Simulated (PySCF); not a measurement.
## NMR shielding calculation, with input and output: C2H5FSi

The run: NMR shielding calculation of C2H5FSi, SMILES F[C@@H]1C[SiH2]1. Method and program: GIAO PBE0/cc-pVDZ NMR shielding, non-relativistic, gas phase (PySCF 2.14.0).

The geometry comes from this level: GFN2-xTB. Figures and captions count atoms from 1; the log counts them from 0 in places.

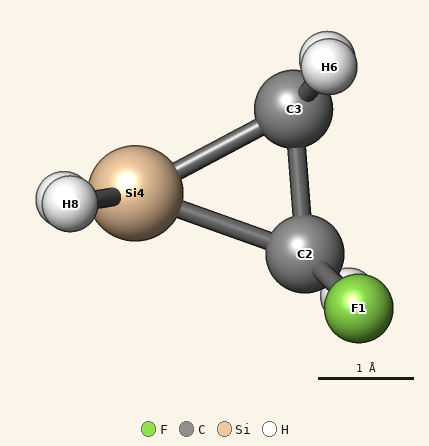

The structure (ball-and-stick view, seen at a tilt; atoms are numbered from 1 in the order of the input).

### The input
```
{"job": {"kind": "nmr", "xc": "PBE0", "basis": "cc-pVDZ", "pop": true}, "charge": 0, "multiplicity": 1}
F     -1.014933    -1.374215    -1.067765
C     -0.633401    -0.665712     0.047704
C     -0.437055     0.833113    -0.175461
Si     1.162924    -0.082214     0.227257
H     -1.262733    -0.973983     0.876623
H     -0.619070     1.160696    -1.189678
H     -0.919938     1.480406     0.542898
H      2.062133    -0.378858    -0.867716
H      1.675633     0.006762     1.580959
```

The first line tells a small driver script what to run in PySCF; the rest is the geometry in Å.

Machine: 1 CPU thread, shared host.

Launched with:
```bash
OMP_NUM_THREADS=1 python <driver script> task.json out
```

### Log
```
coarse grid: 7984 points
cycle   1  E = -468.1234379501  dE =  3.860e-01  |g| = 4.857e-01  |ddm| = 5.263e+00
cycle   2  E = -468.0873034616  dE =  3.613e-02  |g| = 6.599e-01  |ddm| = 1.641e+00
cycle   3  E = -468.1712105183  dE = -8.391e-02  |g| = 3.357e-02  |ddm| = 9.267e-01
cycle   4  E = -468.1713542019  dE = -1.437e-04  |g| = 1.787e-02  |ddm| = 6.696e-02
cycle   5  E = -468.1714222756  dE = -6.807e-05  |g| = 6.071e-03  |ddm| = 3.549e-02
cycle   6  E = -468.1714316692  dE = -9.394e-06  |g| = 1.084e-03  |ddm| = 1.073e-02
final grid: 72808 points
cycle   7  E = -468.1803476656  dE = -1.041e-05  |g| = 7.975e-03  |ddm| = 3.924e-02
cycle   8  E = -468.1803274823  dE =  2.018e-05  |g| = 1.220e-02  |ddm| = 3.024e-02
cycle   9  E = -468.1803632842  dE = -3.580e-05  |g| = 3.790e-04  |ddm| = 1.799e-02
cycle  10  E = -468.1803633119  dE = -2.771e-08  |g| = 1.740e-04  |ddm| = 8.780e-04
cycle  11  E = -468.1803633172  dE = -5.382e-09  |g| = 3.576e-05  |ddm| = 2.700e-04
cycle  12  E = -468.1803633177  dE = -4.080e-10  |g| = 8.799e-06  |ddm| = 9.921e-05
```

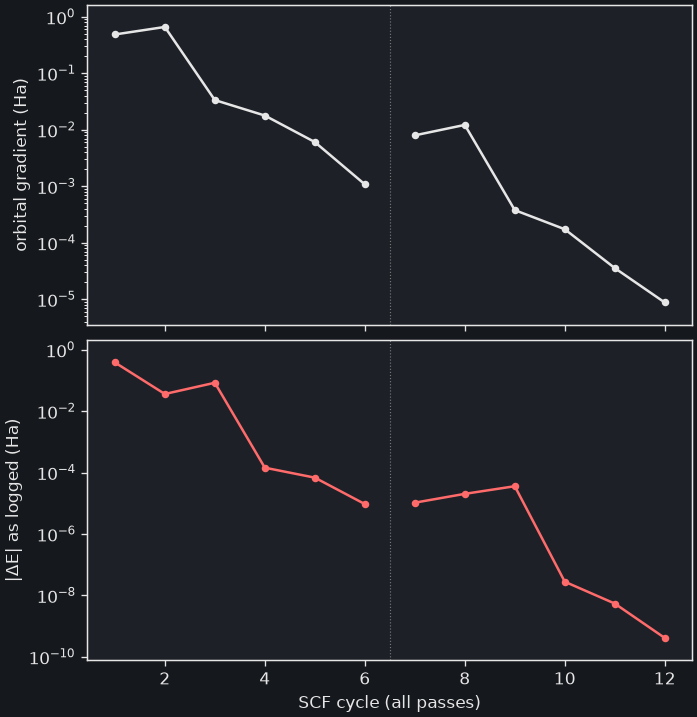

Convergence of the self-consistent field: orbital gradient and size of the energy change against the SCF cycle. The dotted line marks the change from a coarse to the final integration grid. The first 6 cycles use a coarse grid, the final grid takes over at cycle 7, and the field converges after 12 cycles in all.

```
converged SCF energy = -468.1803633177

GIAO shielding tensors (ppm)
atom      isotropic    diamagn.    paramagn.     s11        s22        s33       span
  0 F      428.397     469.843     -41.446    386.144    425.971    473.077     86.932
  1 C      125.530     243.311    -117.781     60.191    101.657    214.741    154.550
  2 C      195.163     248.618     -53.455    165.434    197.144    222.911     57.477
  3 Si     547.867     884.031    -336.163    455.720    471.655    716.226    260.506
  4 H       26.511      29.810      -3.299     22.364     26.552     30.619      8.255
  5 H       30.803      30.055       0.748     26.750     27.196     38.464     11.714
  6 H       30.887      30.095       0.792     26.003     26.672     39.984     13.981
  7 H       28.918      30.175      -1.257     23.795     26.953     36.005     12.209
  8 H       29.252      30.124      -0.872     24.034     26.328     37.395     13.360
```

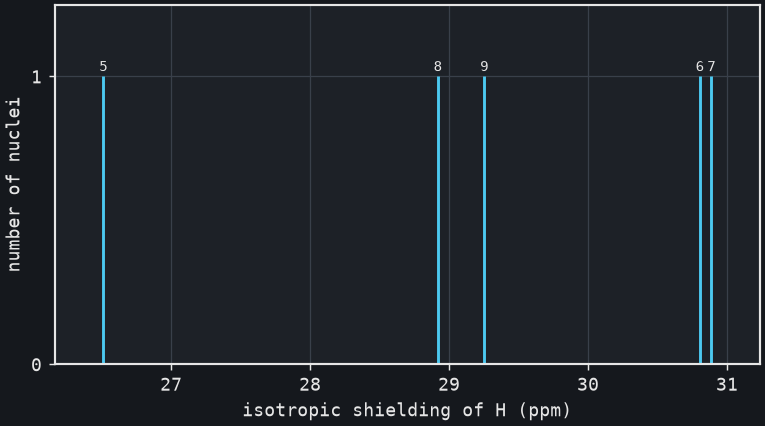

Isotropic shieldings of the hydrogen nuclei in this fixed geometry, labelled by atom number; shielding grows to the right, so chemical shift grows to the left. The least shielded is H5 (26.5 ppm), the most shielded H7 (30.9 ppm).

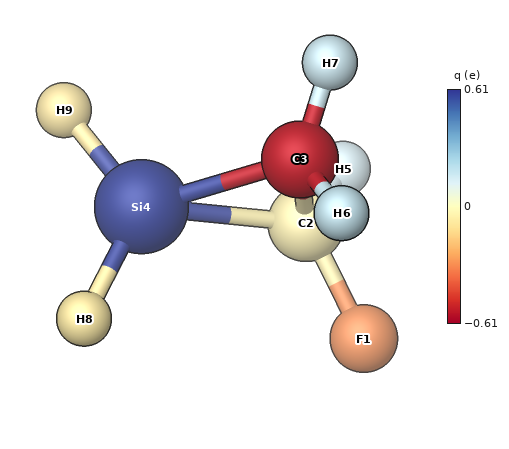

IAO charges, as the colour of each atom (ball-and-stick view, seen at a tilt; atoms are numbered from 1 in the order of the input). By element: F −0.30, C −0.54 to −0.05, Si +0.58 and H −0.09 to +0.17 e.

### Summary

| quantity | value |
| --- | --- |
| outcome | converged |
| total energy | −468.180363 hartree |
| HOMO | −6.84 eV |
| LUMO | 0.35 eV |
| dipole moment | 1.65 D |
| isotropic shielding, F | 428.4 ppm |
| isotropic shielding, C | 125.5 to 195.2 ppm |
| isotropic shielding, Si | 547.9 ppm |
| isotropic shielding, H | 26.5 to 30.9 ppm |
| wall time | 4.9 s |
| peak memory | 0.45 GiB |

Settings chosen away from the usual ones: PBE0/cc-pVDZ.

Hardware: one thread of Arm Neoverse V1. The machine was shared with other jobs.
